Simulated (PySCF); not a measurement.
C3H8ClOSi (SMILES [CH2]CO[SiH2]CCl) (doublet)

```xyz
14

C    -2.6956    0.4221    0.0345
C    -1.5510   -0.2627    0.6465
O    -0.3533    0.0864    0.0149
Si    1.1382   -0.4644    0.3001
C     2.1521    0.4898   -0.9929
Cl    3.8569    0.0167   -0.8150
H    -2.5457    1.0454   -0.8219
H    -3.6770    0.2797    0.4377
H    -1.6808   -1.3606    0.6010
H    -1.4778   -0.0252    1.7235
H     1.6009   -0.1471    1.6532
H     1.2478   -1.9071    0.0728
H     2.1130    1.5678   -0.8592
H     1.8715    0.2585   -2.0174
```

Geometry: GFN2-xTB.

Level of theory: UKS B3LYP, pcH-1 on C Cl H O Si, non-relativistic, mean-field spin-orbit, GIAO in PySCF 2.14.0, density-fitted response routines.

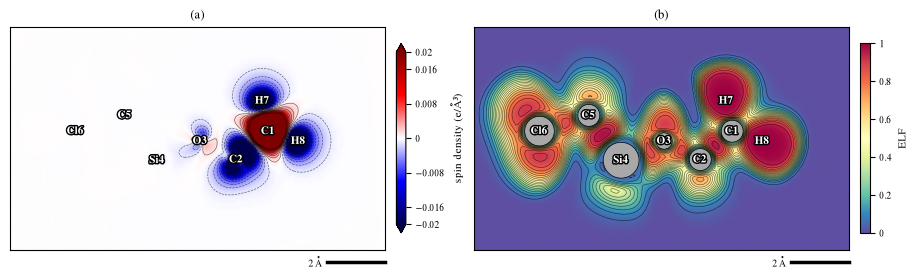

Figure 1. (a) spin density; (b) ELF on the plane of atoms O3, Si4 and C5. Grey discs cover the atomic cores in the ELF map.

Question: Interpret the plot.

Answer: Atoms in the plane: C, O, Si, Cl and H. C–O (1.40 Å): the ELF peaks at about 0.90 between the atoms (a polar covalent bond). C–C (1.47 Å): the ELF peaks at about 0.95 between the atoms: a covalent bond. Si–O (1.62 Å): the ELF peaks at about 0.85 between the atoms: a short, strongly polar bond. C–Cl (1.78 Å): the ELF peaks at about 0.90 between the atoms: a shared electron pair. C–Si (1.90 Å): the ELF peaks at about 1 between the atoms: a shared electron pair. The ELF also peaks beside Cl6 and O3, away from the bonds: non-bonding electrons, paired or unpaired. The unpaired spin (1 electron) lies mostly on C1 (about 0.7), in electrons by Hirshfeld's partition.

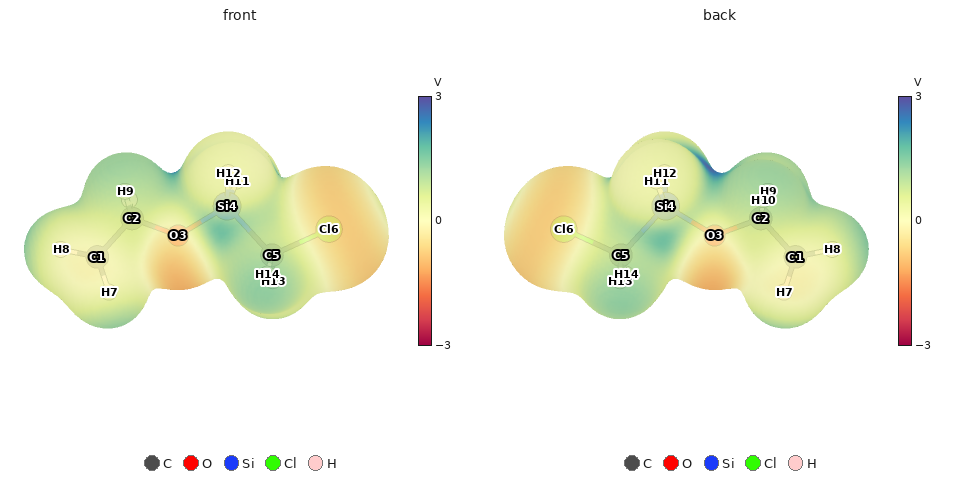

Figure 2. The molecular electrostatic potential painted on the density surface at 0.004 e/bohr³, seen from the front and from behind; the colour scale runs from red (negative) to blue (positive).

Question: Where is the surface potential most negative and most positive?

Answer: The most negative region (about −1.0 V, or −23 kcal/mol for a unit charge) lies over O3, the most positive (about +2.4 V, or +55 kcal/mol for a unit charge) over Si4. Cl6 shows a σ-hole: about +0.4 V, or +9 kcal/mol for a unit charge at the tip opposite its bond, against about −0.6 V, or −14 kcal/mol for a unit charge on its flanks. O3 is a likely acceptor of a hydrogen bond.

The PySCF run behind this (14 atoms in its input) needed 60 s on one thread of Arm Neoverse V2, with a peak memory of 0.93 GiB. The host was shared with other jobs, which can slow a run.
